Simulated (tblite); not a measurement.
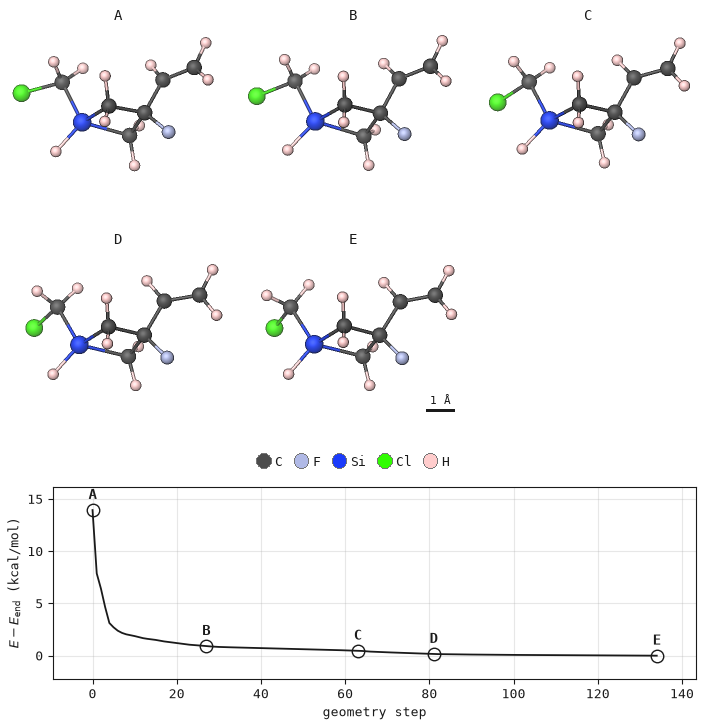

Frames of a relaxation of C$_{6}$H$_{10}$ClFSi, marked on the history of the run. Style: ball-and-stick. Shown at a tilt.

The calculation used tblite 0.8.0, GFN2-xTB geometry optimisation, gas phase. 

**Describe the path.**

Over 134 geometry steps the energy falls by 13.9 kcal/mol. The Cl atom moves most after the best rigid fit: 0.99 Å. Largest moves by element: Cl 0.99 Å, H 0.93 Å, C 0.28 Å, Si 0.20 Å, F 0.10 Å. Near-neighbour distances that change, for instance: C–Si 1.829 → 1.909 Å, C–C 1.502 → 1.547 Å, C–Si 1.868 → 1.912 Å, C–H 1.126 → 1.087 Å. Bond angles that change, for instance: Si–C–H 111.7° → 120.1°, C–C–H 120.4° → 113.2°, Cl–C–H 113.1° → 106.6°. Among other motions, torsion angles change about C–Si by about 35°. From step 0 to 27: H atoms move most (0.24 Å), energy −13.0 kcal/mol. From step 27 to 63: the Cl atom moves most (0.37 Å), energy −0.45 kcal/mol. From step 63 to 81: Cl and H atoms move most (0.32 Å), energy −0.31 kcal/mol. From step 81 to 134: H atoms move most (0.25 Å), energy −0.16 kcal/mol.

| step | E − E(0), kcal/mol |
| --- | --- |
| 0 | 0.00 |
| 1 | -6.07 |
| 2 | -7.53 |
| 3 | -9.30 |
| 4 | -10.82 |
| 5 | -11.23 |
| 6 | -11.56 |
| 7 | -11.77 |
| 8 | -11.90 |
| 9 | -11.98 |
| 10 | -12.07 |
| 17 | -12.58 |
| 23 | -12.90 |
| 30 | -13.11 |
| 36 | -13.18 |
| 43 | -13.26 |
| 49 | -13.32 |
| 56 | -13.39 |
| 62 | -13.47 |
| 69 | -13.61 |
| 75 | -13.70 |
| 82 | -13.80 |
| 88 | -13.83 |
| 95 | -13.86 |
| 101 | -13.88 |
| 108 | -13.89 |
| 114 | -13.91 |
| 121 | -13.92 |
| 127 | -13.94 |
| 134 | -13.95 |

Run time: the GFN2-xTB geometry optimisation behind this (19 atoms in its input) took 2.2 s (wall time) on one thread of Arm Neoverse N1, with a peak memory of 0.18 GiB. The host was shared with other jobs.
